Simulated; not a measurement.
**Single-point calculation, with input and output: EuZn**

EuZn (4 atoms in the cell), computed with DFT PBE+U, scalar-relativistic, plane waves, PAW, Ueff = 7 eV on Eu f, spin-polarised.

It belongs to a series of runs on one base structure; here: antiferromagnetic, doubled cell, propagation vector (0, 0, 1/2). Figures and captions count atoms from 1; the log counts them from 0 in places.

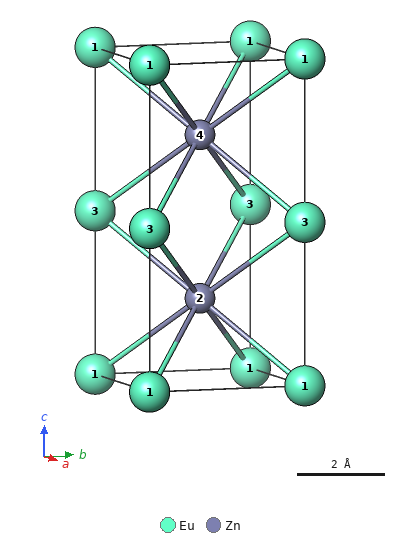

The structure as given in the input (ball-and-stick view of the cell of the calculation, seen slightly off an axis; atoms are numbered from 1 in the order of the input).

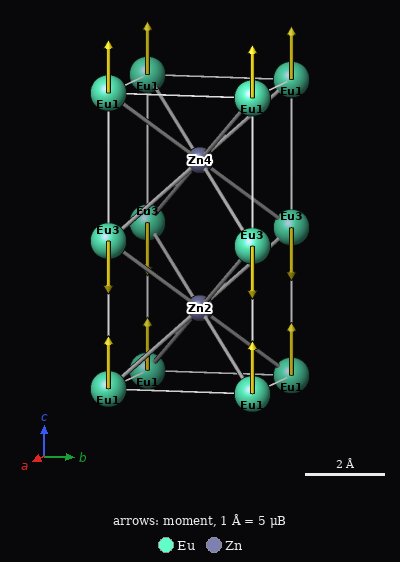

Magnetic moments of the sites as yellow arrows (ball-and-stick view of the cell of the calculation, seen slightly off an axis; atoms are numbered from 1 in the order of the input); small moments hardly show. The run is collinear, so the axis drawn is arbitrary. Site moments: Eu3 (−6.96 μB); Eu1 (6.96 μB). They are counted near the atoms and needn't add up to the moment of the cell.

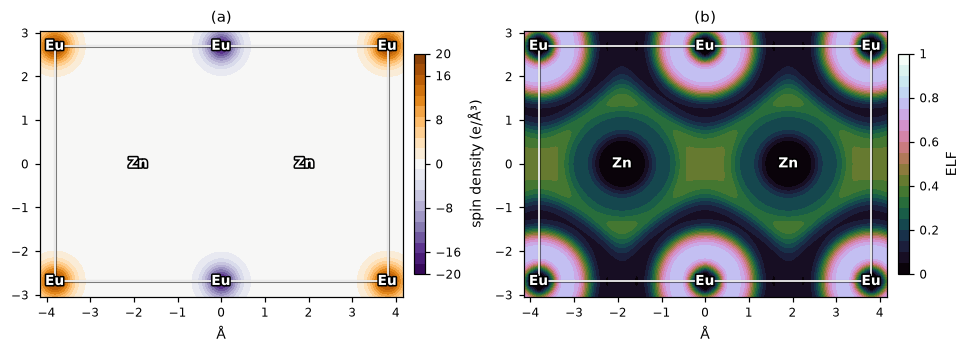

(a) spin density; (b) electron localisation function on the (110) plane of the conventional cell of the magnetic structure. Atoms in the plane: Eu and Zn. Eu–Zn (3.30 Å): the ELF is about 0.15 at the midpoint; no localised pair between them. The strong features right at Eu lie inside the PAW spheres (semicore, d or f shells) and say nothing about bonding. The cell of the calculation (4 atoms) carries 0.0 μB net. In a PAW calculation such maps are meaningful between the atoms, not at the nuclei.

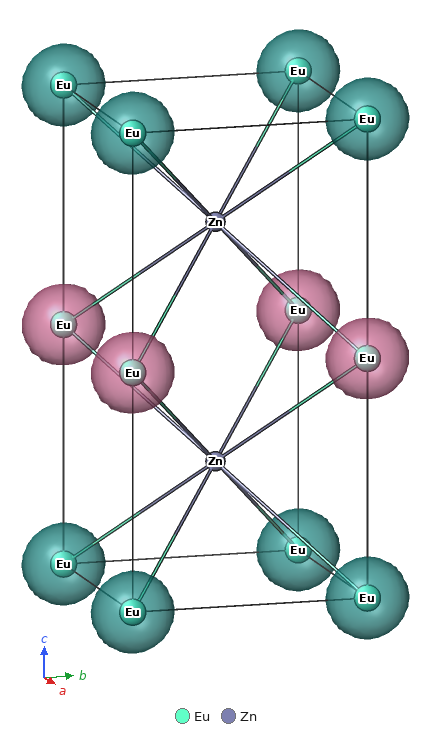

Isosurfaces of the spin density at +1.5 (teal) and −1.5 e/Å³ (pink), seen slightly off an axis. Sticks mark near contacts. The outline is the cell set on symmetry axes of the magnetic structure. The cell of the calculation (4 atoms) carries 0.0 μB net.

These pictures come from the run below.

**Input file**
```yaml
crystal:
  lattice:
    - [3.8079979286, 0.0, 0.0]
    - [0.0, 3.8079979286, 0.0]
    - [0.0, 0.0, 7.6159958572]
  atoms:
    - { symbol: Eu, position: [0.0, 0.0, 0.0], spin: 7.0 }
    - { symbol: Zn, position: [0.5, 0.5, 0.25] }
    - { symbol: Eu, position: [0.0, 0.0, 0.5], spin: -7.0 }
    - { symbol: Zn, position: [0.5, 0.5, 0.75] }
basis:
  ecutwfc: 420
  ecutrho_ratio: 4
kpoints:
  mp_grid: { grid: [8, 8, 4] }
hamiltonian:
  xc: pbe
  hubbard: { sites: [{ species: Eu, l: f, u_eff: 7.0 }] }
scf:
  occupations: { method: gaussian, width: 0.05 }
  lower_state_search: "off"
output:
  forces: true
  stress: true
  eigenvalues: true
  populations: true
  hubbard: { sites: [{ species: Eu, l: f }] }
  write_density: true
  write_potential: true
  elf: true
  volumetric_format: npy
magnetization:
  spin_polarized: true
checkpoint:
  read: start.run
  write: ck
  compress: false
  write_wavefunctions: false
  write_every: 100000
```

Launched with:
```bash
dft run input.yaml --threads 4 --pin off --max-ram 9216MiB --backend cpu --events-out ev --progress --plain --runs-dir out
```

**Output**
```
Eu: projections on atomic orbitals take those of the free atom [Kr 4d10] 4f7 5s2 5p6 5d0 6s2, of charge +0.00 (hamiltonian.pseudopotentials.projection_atoms); the dataset's partial waves leave at most 1.0e-3 of an orbital's norm unspanned inside its sphere
Zn: projections on atomic orbitals take those of the free atom [Ar] 3d10 4s2, of charge +0.00 (hamiltonian.pseudopotentials.projection_atoms); the dataset's partial waves leave at most 6.8e-7 of an orbital's norm unspanned inside its sphere
Engine: dft, aarch64-unknown-linux-gnu
Pseudopotentials: kind: paw
Pseudopotential: Eu, paw, valence charge 17, recommended cutoff 420 eV (normal), Eu.paw
Pseudopotential: Zn, paw, valence charge 12, recommended cutoff 420 eV (normal), Zn.paw
Functional definition: PBE
  parameter kappa = 0.804
  parameter beta = 0.06672455060314922
  exchange = pbe_x(kappa = kappa, mu = beta*pi^2/3)
  correlation = pbe_c(beta = beta)
Crystal: 4 atoms, lattice volume = 110.438 Å³
Basis set: ecut = 420 eV, 2153 PW (Γ), exchange–correlation on 54×54×108 points (8 copies of the dense FFT grid, shifted against one another)
Bands: 44, of which v1, the nominal top of the filled ones, is band 29 counted from 1 (28 counted from 0)
Symmetry: 16 space group operations
Space group: P4/mmm (ITA 123), of the structure as read, at distance tolerance 4.8e-5 Å
Magnetic group: BNS 123.348 (UNI 1008), of the structure as read, at distance tolerance 4.8e-5 Å
k-points: 45 of 256
Non-local potential: Eu, projectors of the file, l = 0: 3, l = 1: 2, l = 2: 2, l = 3: 3
Non-local potential: Zn, projectors of the file, l = 0: 2, l = 1: 2, l = 2: 3, l = 3: 1
PAW form: soft (Blöchl's): semilocal exchange-correlation on the pseudo side does not see the compensation charge
PAW one-centre angular grid: Eu, 590 points (default); XC on 64 Gauss nodes
PAW one-centre angular grid: Zn, 590 points (default); XC on 64 Gauss nodes
Initial density: read from a saved state, or passed on in memory by an earlier SCF of this step, an earlier step, the calling program or the single point that the run made first
Starting moments: Σ|m| = 14 μB on 2 of 4 sites; this step starts from the density that it was given
Initial wavefunctions: pseudopotential atomic-orbital guess
Functional: x = pbe(κ = 0.804, μ = 0.2195149727645171), c = pbe(β = 0.06672455060314922)
the translation (0, 0, 0.5) carries every atom to within crystal.symmetry.tolerance of an atom of its element with the starting moment reversed, but both spin channels are solved: the run starts from a saved state that isn't shown to keep it, or this solve from the single point that its walk made first
iter 1 solved again at ethr=1.89e-6 eV; its pass at ethr=3.10e-3 eV (dr2=1.10e-3 eV) is discarded
SCF iter   1: F=—  HF=-24171.588677 eV  |F-HF|=—  |Δ(HF+E_count)|=         —  Δρ=8.58e-4 (↑8.58e-4 ↓8.58e-4)  dr2=1.11e-3  dr2_m=5.09e-4  M=0.000 μB ∫|m|=14.377 μB  β_m=0.30  ethr=1.89e-6  ⟨swp⟩=5.3  Hψ=30026  notcnv=0
preconditioner: auto → Kerker (q_TF=auto, 2.451 Å⁻¹)  [metal: Δε(μ)=0.029 eV  Ē_g=12.338 eV  σ=0.050 eV  W_gap=0.31  n_scr=28 (ndim 8)  ℏωp=26.0 eV  f_vac=0.000  D(μ)=3.01/eV (n_scr^D=16)]
spin=Collinear: Kerker preconditioning applied to the charge; magnetization (m = ρ↑ − ρ↓) channel mixes plain (no charge-response kernel on spin).
SCF iter   2: F=—  HF=-24171.590190 eV  |F-HF|=—  |Δ(HF+E_count)|=   1.51e-3  Δρ=6.90e-4 (↑6.90e-4 ↓6.90e-4)  dr2=7.47e-4  dr2_m=3.35e-4  M=0.000 μB ∫|m|=14.381 μB  β_m=0.64  ethr=1.89e-6  ⟨swp⟩=2.0  Hψ=5227  notcnv=0
SCF iter   3: F=—  HF=-24171.593310 eV  |F-HF|=—  |Δ(HF+E_count)|=   3.12e-3  Δρ=2.27e-4 (↑2.27e-4 ↓2.27e-4)  dr2=1.10e-4  dr2_m=2.74e-5  M=-0.000 μB ∫|m|=14.394 μB  β_m=0.57  ethr=1.29e-6  ⟨swp⟩=2.7  Hψ=8063  notcnv=0
SCF iter   4: F=—  HF=-24171.593472 eV  |F-HF|=—  |Δ(HF+E_count)|=   1.62e-4  Δρ=7.11e-5 (↑7.10e-5 ↓7.11e-5)  dr2=1.52e-5  dr2_m=2.62e-6  M=-0.000 μB ∫|m|=14.397 μB  β_m=0.78  ethr=1.90e-7  ⟨swp⟩=2.6  Hψ=6971  notcnv=0
SCF iter   5: F=—  HF=-24171.593488 eV  |F-HF|=—  |Δ(HF+E_count)|=   1.61e-5  Δρ=4.43e-5 (↑4.42e-5 ↓4.43e-5)  dr2=4.94e-6  dr2_m=2.59e-7  M=0.000 μB ∫|m|=14.398 μB  β_m=0.64  ethr=2.62e-8  ⟨swp⟩=2.2  Hψ=6394  notcnv=0
SCF iter   6: F=—  HF=-24171.593486 eV  |F-HF|=—  |Δ(HF+E_count)|=   1.47e-6  Δρ=1.18e-5 (↑1.17e-5 ↓1.18e-5)  dr2=6.04e-7  dr2_m=4.39e-8  M=-0.000 μB ∫|m|=14.398 μB  β_m=0.79  ethr=8.52e-9  ⟨swp⟩=2.0  Hψ=6394  notcnv=0
SCF iter   7: F=—  HF=-24171.593487 eV  |F-HF|=—  |Δ(HF+E_count)|=   5.28e-8  Δρ=5.45e-6 (↑5.45e-6 ↓5.45e-6)  dr2=1.33e-7  dr2_m=9.18e-9  M=-0.000 μB ∫|m|=14.398 μB  β_m=0.89  ethr=1.04e-9  ⟨swp⟩=2.1  Hψ=5599  notcnv=0
SCF iter   8: F=-24171.593487 eV  HF=-24171.593487 eV  |F-HF|=2.08e-9  |Δ(HF+E_count)|=   7.20e-8  Δρ=1.17e-6 (↑1.17e-6 ↓1.14e-6)  dr2=3.72e-9  dr2_m=6.23e-10  M=-0.000 μB ∫|m|=14.398 μB  ethr=1.72e-10  ⟨swp⟩=14.2  Hψ=30640  notcnv=0
SCF 1 converged in 8 iterations: F = -24171.593487 eV  dr2 = 3.72e-9
  greatest PAW one-centre occupation: 1.001 electrons in one spin orbital (limit 2), on the Eu atom at site 2 (counted from 0), in its partial waves of l = 0
SCF converged after 8 iterations
Magnetization: -0.0000 μB (29.0000 up, 29.0000 down)
Absolute magnetization: 14.4047 μB (∫|ρ↑−ρ↓|, with the PAW one-centre terms)
Spin contamination: 7.0898 ħ² per cell (⟨S²⟩ above its minimum at these occupations)
Per-site moments (μB) at R_I (Å): [(6.962919886192085, 1.360351964287025), (1.1114951712909449e-8, 1.360351964287025), (-6.962920029043303, 1.360351964287025), (1.1114952083869434e-8, 1.360351964287025)]
Free energy (F): -24171.593487 eV
Harris-Foulkes:  -24171.593487 eV  (|F-HF|=2.08e-9)
Internal energy: -24171.590347 eV  (E = F + TS)
E sigma→0 (E₀):  -24171.591917 eV
Entropy (-TS):   -0.003140 eV (-0.785 meV/atom)
Fermi energy:    9.715362 eV
--- Per-component energies (eV) ---
  E_band       = -11.732529
  E_kinetic    = 960.953240
  E_local      = -7381.687481  (includes V_loc(G=0)·N_el)
  E_nonlocal   = 2179.871177
  E_hartree    = 3010.170078
  E_xc         = -626.724102
  E_vxc        = -506.546178  (∫ρ·V_xc dr)
  E_hubbard    = 0.221321  (on-site DFT+U / exact-exchange correction)
  E_vhub       = -48.420421  (the Hubbard potential's part of the band-sum identity)
  E_paw        = -16431.486335  (= ΣΔE_a)
  E_vpaw       = -1236.244312  (= ΣTr[D̂ρ^β])
  E_aug_tail   = -0.000657  (compensation charges beyond the density's cutoff)
  E_ewald      = -5882.907589
  E_smearing   = -0.003140  (= −TS)
  E_closure    = 0.000000  (closes the sum)
  Σ components = -24171.593487   (vs F -24171.593487, Δ=0.00e0)
--- Forces (eV/Å), atoms counted from 1 ---
  atom   1  Eu     0.00000000     0.00000000     0.00000000
  atom   2  Zn     0.00000000     0.00000000    -0.00000002
  atom   3  Eu     0.00000000    -0.00000000     0.00000000
  atom   4  Zn     0.00000000     0.00000000     0.00000002
  max |Σ_I F_I| component: 1.58e-30 eV/Å
--- Stress (GPa, compression-positive) ---
        0.334558       0.000000       0.000000
        0.000000       0.334558       0.000000
        0.000000       0.000000       0.363392
  P = ⅓ Tr σ = 0.3442 GPa (3.442 kbar)
--- Band table (eV; the first three rows and the last of 90) ---
  k-point 0 ↑: bands = ["-30.9788", "-27.8335", "-9.9097", "-9.7089", "-9.7089", "-7.5547", "-7.3167", "-7.3167", "2.6435", "2.6456", "2.6707", "2.7424", "2.7424", "2.7599", "2.7599", "2.7610", "2.7639", "2.7674", "3.5070", "5.9054", "6.8772", "6.9241", "6.9241", "6.9705", "6.9705", "6.9886", "7.0069", "7.1306", "10.3611", "10.5780", "11.4762", "11.7622", "11.7622", "14.1865", "14.1984", "14.1984", "14.7190", "15.2399", "15.2399", "15.9615", "16.5079", "16.8332", "17.0723", "17.9405"]
  k-point 1 ↑: bands = ["-30.9787", "-27.8337", "-9.9038", "-9.7089", "-9.7089", "-7.5658", "-7.3168", "-7.3168", "2.6491", "2.6621", "2.6672", "2.7445", "2.7445", "2.7471", "2.7576", "2.7576", "2.7615", "2.7669", "3.7174", "5.2073", "6.8519", "6.8774", "6.9242", "6.9242", "6.9699", "6.9699", "7.0069", "8.1574", "10.3917", "10.4327", "11.4141", "11.9538", "11.9538", "13.5158", "13.5158", "13.6276", "14.7221", "15.2806", "15.9549", "15.9909", "15.9909", "17.1398", "17.9140", "18.1498"]
  k-point 2 ↑: bands = ["-30.9786", "-27.8339", "-9.8979", "-9.7089", "-9.7089", "-7.5768", "-7.3168", "-7.3168", "2.6558", "2.6605", "2.7048", "2.7060", "2.7480", "2.7480", "2.7539", "2.7539", "2.7622", "2.7662", "4.2375", "4.4043", "6.8370", "6.8774", "6.9242", "6.9242", "6.9693", "6.9693", "7.0069", "9.3906", "9.6889", "10.4257", "11.3496", "12.3201", "12.3201", "12.8730", "12.8730", "13.4978", "14.2868", "14.7253", "15.9482", "16.8599", "16.8599", "17.4130", "17.4130", "17.6205"]
  k-point 44 ↓: bands = ["-30.9469", "-27.7925", "-9.9916", "-9.9916", "-9.8173", "-7.6710", "-7.6710", "-7.4633", "2.6826", "2.6861", "2.7109", "2.7109", "2.7154", "2.7154", "2.7689", "2.7715", "2.8451", "2.8451", "6.3339", "6.5369", "6.8666", "6.8666", "6.9399", "6.9399", "6.9677", "7.0227", "7.2610", "9.0923", "9.0923", "9.3193", "9.3193", "11.6315", "11.9333", "12.0558", "12.4361", "14.4813", "14.4813", "14.4888", "14.4888", "16.1554", "17.1226", "17.6181", "18.3190", "18.3448"]
Occupation matrices written to [file]
--- Löwdin populations: 4 sites ---
  site symbol       q [e]    m [muB]
     0     Eu     17.7481     7.2397
     1     Zn     11.0397    -0.0000
     2     Eu     17.7481    -7.2397
     3     Zn     11.0397    -0.0000
  spilling = 0.007316 (of n_electrons = 58.000000)
--- Occupation matrices: 2 shells (run DFT+U table (all-electron-ortho-atomic); ε = 2.49e-4) ---
  Eu0 f_4F: site group Oh (m-3m); on the run's cell D4h (4/mmm)
  Eu0 f_4F up     Tr n = 6.9744  λ = 0.995 0.996 0.996 0.996 0.997 0.997 0.997  [xyz 1.00 (A2u 1.00) A2u(1.00)/B1u(1.00) | 3× z(x2-y2) 0.33 (T2u 1.00) T2u(1.00)/Eu(0.67) | 2× x(x2-3y2) 0.27 (T1u 0.99) T1u(0.99)/Eu(1.00) | z3 1.00 (T1u 1.00) T1u(1.00)/A2u(1.00)]
  Eu0 f_4F dn     Tr n = 0.0061  λ = 0.001 0.001 0.001 0.001 0.001 0.001 0.001  [3× z3 0.33 (T1u 0.99) T1u(0.99)/Eu(0.67) | 4× z(x2-y2) 0.25 (T2u 0.74) T2u(0.74)/Eu(0.50)]
  Eu2 f_4F: site group Oh (m-3m); on the run's cell D4h (4/mmm)
  Eu2 f_4F up     Tr n = 0.0061  λ = 0.001 0.001 0.001 0.001 0.001 0.001 0.001  [3× z3 0.33 (T1u 0.99) T1u(0.99)/Eu(0.67) | 4× z(x2-y2) 0.25 (T2u 0.74) T2u(0.74)/Eu(0.50)]
  Eu2 f_4F dn     Tr n = 6.9744  λ = 0.995 0.996 0.996 0.996 0.997 0.997 0.997  [xyz 1.00 (A2u 1.00) A2u(1.00)/B1u(1.00) | 3× z(x2-y2) 0.33 (T2u 1.00) T2u(1.00)/Eu(0.67) | 2× x(x2-3y2) 0.27 (T1u 0.99) T1u(0.99)/Eu(1.00) | z3 1.00 (T1u 1.00) T1u(1.00)/A2u(1.00)]
  Tr n, λ and their labels are of the run-group-symmetrised matrices; stabiliser: 32 of 64 elements of G0×{1,Θ} (closed), max defect 2.0e-8 at τ = 5.3e-5
```

**Key numbers**

```tsv
quantity	value
outcome	converged
space group (tolerance 0.01 Å)	Pm-3m (221)
electrons treated	58
free energy	−24171.5935 eV
Fermi energy	9.715 eV
gap on the k-point mesh	none (metallic)
net moment of the cell	0.00 μB
integrated absolute moment	14.40 μB
pressure	0.34 GPa
largest force (length of the vector)	under 0.001 eV/Å
hardware	4 threads of Arm Neoverse V1, 24 GiB of memory available, shared host
wall time	13 s (CPU time 49 s)
peak memory	0.79 GiB
```

DFT+U on an f shell has many self-consistent states, and spin–orbit coupling is left out here.
